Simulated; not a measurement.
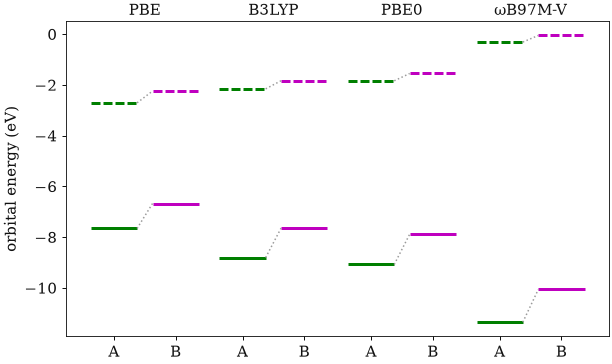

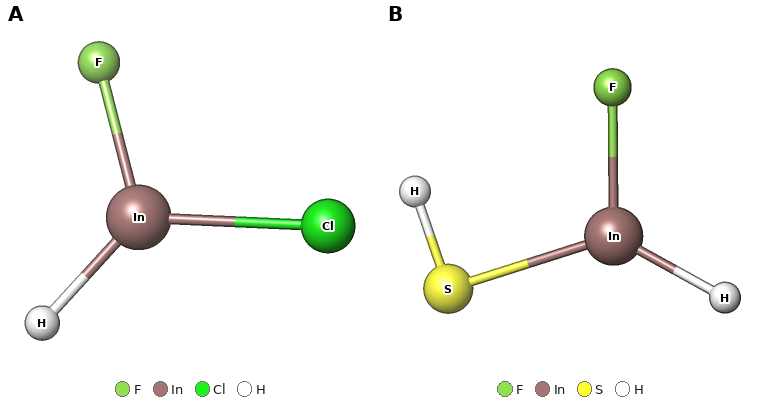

One change: A, InHClF (SMILES [F][InH][Cl]), becomes B, InH₂SF (SMILES [F][InH][SH]). Cl on In is replaced by SH. HOMO (solid) and LUMO (dashed) computed in def2-TZVPP at PBE0-D4/def2-TZVP geometries, both minima by their frequencies, gas phase.

### What does the change do to HOMO and LUMO?

PBE: the HOMO rises by 0.98 eV, the LUMO rises by 0.46 eV, and the separation goes from 4.95 to 4.43 eV. B3LYP: the HOMO rises by 1.16 eV, the LUMO rises by 0.32 eV, and the separation goes from 6.65 to 5.81 eV. PBE0: the HOMO rises by 1.19 eV, the LUMO rises by 0.29 eV, and the separation goes from 7.24 to 6.33 eV. ωB97M-V: the HOMO rises by 1.29 eV, the LUMO rises by 0.26 eV, and the separation goes from 11.04 to 10.01 eV.

### Do the functionals agree on the effect?

They agree on the direction for both levels; the HOMO shift lies between 0.98 and 1.29 eV and the LUMO shift between 0.26 and 0.46 eV, while the separations themselves differ by up to 6.1 eV between functionals.

Known limits of this run: core potentials past krypton; spin-orbit coupling is left out, and with In it can shift these values.
